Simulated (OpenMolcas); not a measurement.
Single-point calculation, with input and output: SiF₃ (part 1 of 2)

The run: single-point calculation of SiF₃, multiplicity 2. Method and program: CCSD(T)/STO-3G, ROHF (OpenMolcas 26.06).

The run did not end well. The geometry comes from this level: GFN2-xTB.

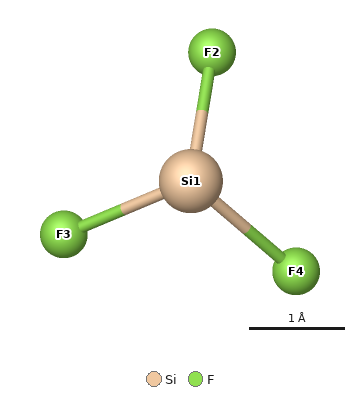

*The structure as given in the input (ball-and-stick view, seen on its broad side; atoms are numbered from 1 in the order of the input).*

**Input**
```
&gateway
  baslib = $CurrDir
  coord = input.xyz
  basis = STO-3G
  group = NoSym

&seward

&scf
  uhf
  spin = 2
  thresholds = 1e-10 1e-07 1e-07 1e-05
  prorbitals = 1 1

&rasscf
  fileorb = $Project.UnaOrb
  spin = 2
  nactel = 1 0 0
  inactive = 20
  ras2 = 1
  outorbitals = Canonical
  orblisting = Nothing

&motra
  jobiph
  frozen = 8

&ccsdt
  cct
  triples = 3
  iterations = 80
  accuracy = 1e-08
  extrapolation = 5 4
```

**File input.xyz**
```
4

Si    -0.004470     0.005770     0.685050
F      1.428310    -0.030960    -0.216950
F     -0.687310     1.250250    -0.242810
F     -0.736530    -1.225060    -0.225300
```

Run as:
```bash
export MOLCAS_MEM=1860
pymolcas test.inp > test.log
```

**What the program printed**
```
--- Start Module: gateway ---

                                              &GATEWAY

                       available to each process: 1.9 GB of memory, 1 thread

 Basis Set     1 Label: SI.STO-3G
 Basis set is read from library:.
 basistype.tbl is not found

 Basis Set     2 Label: F.STO-3G
 Basis set is read from library:.
 basistype.tbl is not found

++    Symmetry information:
      ---------------------

                    Character Table for C1

                             E
                    a        1  x, y, xy, Rz, z, xz, Ry, yz, Rx, I
--

++    Basis set information:
      ----------------------

      Basis set label: SI.STO-3G.........

      Electronic valence basis set:
      ------------------
      Associated Effective Charge  14.000000 au
      Associated Actual Charge     14.000000 au
      Nuclear Model: Point charge

      Shell  nPrim  nBasis  Cartesian Spherical Contaminant
         s       9       3        X
         p       6       2        X

      Basis set label: F.STO-3G.........

      Electronic valence basis set:
      ------------------
      Associated Effective Charge   9.000000 au
      Associated Actual Charge      9.000000 au
      Nuclear Model: Point charge

      Shell  nPrim  nBasis  Cartesian Spherical Contaminant
         s       6       2        X
         p       3       1        X
--

++    Molecular structure info:
      -------------------------

                    ************************************************
                    **** Cartesian Coordinates / bohr, angstrom ****
                    ************************************************

     Center  Label                x              y              z                     x              y              z
        1      SI1             -0.008447       0.010904       1.294557             -0.004470       0.005770       0.685050
        2      F2               2.699115      -0.058506      -0.409976              1.428310      -0.030960      -0.216950
        3      F3              -1.298828       2.362630      -0.458844             -0.687310       1.250250      -0.242810
        4      F4              -1.391840      -2.315028      -0.425755             -0.736530      -1.225060      -0.225300

                    ***************************************
                    *    InterNuclear Distances / bohr    *
                    ***************************************

               1 SI1           2 F2            3 F3            4 F4
    1 SI1      0.000000
    2 F2       3.200178        0.000000
    3 F3       3.204702        4.674166        0.000000
    4 F4       3.206744        4.672050        4.678700        0.000000

                    *******************************************
                    *    InterNuclear Distances / angstrom    *
                    *******************************************

               1 SI1           2 F2            3 F3            4 F4
    1 SI1      0.000000
    2 F2       1.693461        0.000000
    3 F3       1.695855        2.473462        0.000000
    4 F4       1.696936        2.472342        2.475861        0.000000
--

            Nuclear Potential Energy            169.96116391 au

--- Stop Module: gateway /rc=_RC_ALL_IS_WELL_ ---

--- Start Module: seward ---

                                              &SEWARD

                       available to each process: 1.9 GB of memory, 1 thread

               SEWARD will generate:
                  Multipole Moment integrals up to order  2
                  Kinetic Energy integrals
                  Nuclear Attraction integrals (point charge)
                  One-Electron Hamiltonian integrals
                  Velocity integrals
                  Orbital angular momentum around ( -0.0009   0.0012   0.1368 )
                  Velocity quadrupole around ( -0.0009   0.0012   0.1368 )
                  Two-Electron Repulsion integrals

                   Integrals are discarded if absolute value <: 1.00E-14
                   Integral cutoff threshold is set to       <: 1.00E-16

            Nuclear Potential Energy            169.96116391 au

      Basis set specifications :
      Symmetry species         a
      Basis functions           24

--- Stop Module: seward /rc=_RC_ALL_IS_WELL_ ---

--- Start Module: scf ---

                                                &SCF

                       available to each process: 1.9 GB of memory, 1 thread

++    Input section:
      --------------

      Header of the integral files:

      Cartesian coordinates in angstrom:
      -----------------------------------------------------
      No.  Label        X            Y            Z
      -----------------------------------------------------
       1   SI1       -0.00447000   0.00577000   0.68505000
       2   F2         1.42831000  -0.03096000  -0.21695000
       3   F3        -0.68731000   1.25025000  -0.24281000
       4   F4        -0.73653000  -1.22506000  -0.22530000
      -----------------------------------------------------
      Nuclear repulsion energy =  169.96116391
--

++    Orbital specifications:
      -----------------------

      Symmetry species               1
                                     a
      Frozen orbitals                0
      Occupied orbitals alpha       21
      Occupied orbitals beta        20
      Secondary orbitals alpha       3
      Secondary orbitals beta        4
      Deleted orbitals               0
      Total number of orbitals      24
      Number of basis functions     24
--

      Molecular charge                           0.000

++    Optimization specifications:
      ----------------------------

      SCF Algorithm: Conventional USCF
      D(i)-D(i-1) density differences are used
      Number of density matrices in core                 5
      Maximum number of NDDO SCF iterations            400
      Maximum number of HF SCF iterations              400
      Threshold for SCF energy change             1.00E-10
      Threshold for density matrix                1.00E-07
      Threshold for Fock matrix                   1.00E-07
      Threshold for linear dependence             1.00E-09
      Threshold at which DIIS is turned on        1.50E-01
      Maximum depth in the DIIS procedure                5
      Maximum depth in the BFGS Hessian update          30
      Threshold at which QNR/C2DIIS is turned on  7.50E-02
      Threshold for Norm(delta) (QNR/C2DIIS)      1.00E-05
      All orbitals punched on: UHFORB
--

      Input vectors read from INPORB
      Orbital file label: *Guess orbitals

++ Convergence information
                               UHF SCF        iterations: Energy and convergence statistics

Iter     Tot. SCF        One-elec.       Two-elec.     Energy      Max Dij or  Max Fij      DNorm      TNorm      AccCon     Time
         Energy          Energy          Energy        Change      Delta Norm                                                in Sec.
   1  -579.155462887 -1157.015892540   407.899265743   0.00E+00    6.84E-01*   2.38E-01*    9.70E+00   1.01E+02   None         0.
   2  -579.664989116 -1154.622373216   404.996220190  -5.10E-01*   2.19E-01*   6.97E-02*    3.01E+00   1.01E+02   EDIIS        0.
   3  -579.698350574 -1155.003922581   405.344408097  -3.34E-02*   4.71E-02*   2.38E-02*    6.66E-01   1.01E+02   EDIIS        0.
   4  -579.702337983 -1154.914532976   405.251031083  -3.99E-03*   2.78E-02*   1.07E-02*    2.21E-01   1.01E+02   c2DIIS       0.
   5  -579.703088693 -1154.932687399   405.268434796  -7.51E-04*   2.35E-02*   4.50E-03*    8.69E-02   1.01E+02   QNRc2DIIS    0.
   6  -579.703273759 -1154.924237357   405.259799688  -1.85E-04*   3.84E-02*   2.33E-03*    3.98E-02   1.01E+02   QNRc2DIIS    0.
   7  -579.703401448 -1154.919588329   405.255022971  -1.28E-04*   6.93E-03*   1.35E-03*    6.45E-02   1.01E+02   QNRc2DIIS    0.
   8  -579.703412542 -1154.917775143   405.253198691  -1.11E-05*   1.29E-02*   9.61E-04*    1.17E-02   1.01E+02   QNRc2DIIS    0.
   9  -579.703423807 -1154.914036986   405.249449269  -1.13E-05*   1.03E-03*   1.97E-04*    2.20E-02   1.01E+02   QNRc2DIIS    0.
  10  -579.703424040 -1154.913515764   405.248927815  -2.33E-07*   1.82E-03*   1.20E-04*    1.57E-03   1.01E+02   QNRc2DIIS    0.
  11  -579.703424235 -1154.912643959   405.248055814  -1.95E-07*   2.40E-04*   2.29E-05*    2.89E-03   1.01E+02   QNRc2DIIS    0.
  12  -579.703424241 -1154.912626030   405.248037880  -5.74E-09*   2.50E-05*   3.76E-06*    4.56E-04   1.01E+02   QNRc2DIIS    0.
  13  -579.703424241 -1154.912625414   405.248037263  -1.94E-10*   1.47E-05*   3.14E-06*    4.19E-05   1.01E+02   QNRc2DIIS    0.
  14  -579.703424241 -1154.912626185   405.248038034  -9.53E-11    4.94E-06    2.79E-06*    2.43E-05   1.01E+02   QNRc2DIIS    0.
  15  -579.703424241 -1154.912626291   405.248038140  -2.82E-11    3.78E-06    2.67E-06*    8.05E-06   1.01E+02   QNRc2DIIS    0.
  16  -579.703424241 -1154.912626316   405.248038166  -2.02E-11    1.01E-04*   2.57E-06*    6.15E-06   1.01E+02   QNRc2DIIS    0.
  17  -579.703424242 -1154.912628212   405.248040061  -2.55E-10*   2.56E-06    2.16E-07*    1.63E-04   1.01E+02   QNRc2DIIS    0.
  18  -579.703424242 -1154.912628663   405.248040511  -1.14E-12    3.56E-07    3.88E-08     4.32E-06   1.01E+02   QNRc2DIIS    0.

       Convergence after  18 Iterations
--

 *****************************************************************************************************************************
 *                                             SCF/KS-DFT Program, Final results                                             *
 *                                                       Final Results                                                       *
 *****************************************************************************************************************************

::    Total SCF energy                               -579.7034242415
      One-electron energy                           -1154.9126286626
      Two-electron energy                             405.2480405114
      Nuclear repulsion energy                        169.9611639097
      Kinetic energy (interpolated)                   573.6565905170
      Virial theorem                                    1.0105408599
      Total spin, S(S+1)                                0.7772523326
      Total spin, S                                     0.5135345739
      Max non-diagonal density matrix element           0.0000001548
      Max non-diagonal Fock matrix element              0.0000000136

      All orbitals with orbital energies smaller than  E(LUMO)+0.5 are printed

++    Molecular orbitals:
      -------------------

      Title: UHF orbitals (alpha)

      Molecular orbitals for symmetry species 1: a

          Orbital            1         2         3         4         5         6         7         8         9        10
          Energy          -68.0377  -25.8331  -25.8328  -25.8326   -6.0287   -4.0577   -4.0461   -4.0460   -1.4572   -1.4201
          Occ. No.          1.0000    1.0000    1.0000    1.0000    1.0000    1.0000    1.0000    1.0000    1.0000    1.0000

          Orbital           11        12        13        14        15        16        17        18        19        20
          Energy           -1.4199   -0.6479   -0.5091   -0.5089   -0.5039   -0.4454   -0.4453   -0.4207   -0.4032   -0.4030
          Occ. No.          1.0000    1.0000    1.0000    1.0000    1.0000    1.0000    1.0000    1.0000    1.0000    1.0000

          Orbital           21        22        23        24
          Energy           -0.3158    0.4099    0.4106    0.5931
          Occ. No.          1.0000    0.0000    0.0000    0.0000

--

      All orbitals with orbital energies smaller than  E(LUMO)+0.5 are printed

++    Molecular orbitals:
      -------------------

      Title: UHF orbitals (beta)

      Molecular orbitals for symmetry species 1: a

          Orbital            1         2         3         4         5         6         7         8         9        10
          Energy          -68.0324  -25.8277  -25.8274  -25.8273   -6.0185   -4.0458   -4.0458   -4.0330   -1.4277   -1.3890
          Occ. No.          1.0000    1.0000    1.0000    1.0000    1.0000    1.0000    1.0000    1.0000    1.0000    1.0000

          Orbital           11        12        13        14        15        16        17        18        19        20
          Energy           -1.3884   -0.5957   -0.4755   -0.4753   -0.4387   -0.4150   -0.4078   -0.4077   -0.3618   -0.3609
          Occ. No.          1.0000    1.0000    1.0000    1.0000    1.0000    1.0000    1.0000    1.0000    1.0000    1.0000

          Orbital           21        22        23
          Energy            0.1142    0.4705    0.4711
          Occ. No.          0.0000    0.0000    0.0000

--

++    Molecular charges:
      ------------------

      Mulliken charges per centre and basis function type
      ---------------------------------------------------

                            SI1                     F2                      F3                      F4
                     alpha        beta       alpha        beta       alpha        beta       alpha        beta
      1s           2.7871      2.5668      1.9819      1.9820      1.9820      1.9821      1.9820      1.9822
      2px          1.2339      1.3046      0.8431      0.8260      0.9469      0.9465      0.9426      0.9414
      2pz          1.5442      1.1371      0.9313      0.7741      0.9285      0.7676      0.9308      0.7712
      2py          1.2339      1.3057      0.9768      0.9810      0.8765      0.8653      0.8787      0.8662
      Total        6.7990      6.3143      4.7331      4.5632      4.7338      4.5615      4.7341      4.5610
      Total             13.1133                  9.2963                  9.2953                  9.2951

      Charge            0.8867                 -0.2963                 -0.2953                 -0.2951

      Total electronic charge=   41.000000

      Total            charge=   -0.000000
--

++    Molecular orbitals:
      -------------------

      Title: Natural orbitals

      Molecular orbitals for symmetry species 1: a

          Orbital            1         2         3         4         5         6         7         8         9        10
          Energy          -68.0350  -25.8304  -25.8301  -25.8300   -6.0235   -4.0454   -4.0454   -4.0454   -1.4300   -1.3958
          Occ. No.          2.0000    2.0000    2.0000    2.0000    2.0000    2.0000    2.0000    2.0000    2.0000    2.0000

          Orbital           11        12        13        14        15        16        17        18        19        20
          Energy           -1.3953   -0.5638   -0.4740   -0.4738   -0.4178   -0.4034   -0.4035   -0.5379   -0.4310   -0.4303
          Occ. No.          2.0000    2.0000    2.0000    2.0000    2.0000    2.0000    2.0000    1.9969    1.9948    1.9947

          Orbital           21        22        23        24
          Energy           -0.1029    0.4380    0.4386    0.6058
          Occ. No.          1.0000    0.0053    0.0052    0.0031

--

++    Molecular properties:
      ---------------------

      Charge (e):
                      =   -0.0000
      Dipole Moment (debye):
      Origin of the operator (angstrom)=   -0.0005    0.0006    0.0724
                   X= -1.9934E-02               Y=  2.8250E-02               Z=  3.1656E+00           Total=  3.1658E+00
      Quadrupole Moment (debye*angstrom):
      Origin of the operator (angstrom)=   -0.0005    0.0006    0.0724
                  XX= -2.4706E+01              XY=  3.0080E-03              XZ= -2.7135E-02              YY= -2.4712E+01
                  YZ=  3.6248E-02              ZZ= -2.0030E+01
      In traceless form (debye*angstrom)
                  XX= -2.3348E+00              XY=  4.5120E-03              XZ= -4.0703E-02              YY= -2.3445E+00
                  YZ=  5.4372E-02              ZZ=  4.6793E+00
--

--- Stop Module: scf /rc=_RC_ALL_IS_WELL_ ---

--- Start Module: rasscf ---

                                              &RASSCF

                       available to each process: 1.9 GB of memory, 1 thread

      Header of the ONEINT file:
      --------------------------

      OrdInt status: non-squared

      Cartesian coordinates in angstrom:
      -----------------------------------------------------
      No.  Label        X            Y            Z
      -----------------------------------------------------
       1   SI1       -0.00447000   0.00577000   0.68505000
       2   F2         1.42831000  -0.03096000  -0.21695000
       3   F3        -0.68731000   1.25025000  -0.24281000
       4   F4        -0.73653000  -1.22506000  -0.22530000
      -----------------------------------------------------
      Nuclear repulsion energy =  169.96116391

++    Wave function specifications:
      -----------------------------
```

Run time: the OpenMolcas run behind this (4 atoms in its input) lasted 2.8 s of wall time on one thread of Arm Neoverse V1. The host was shared with other jobs.
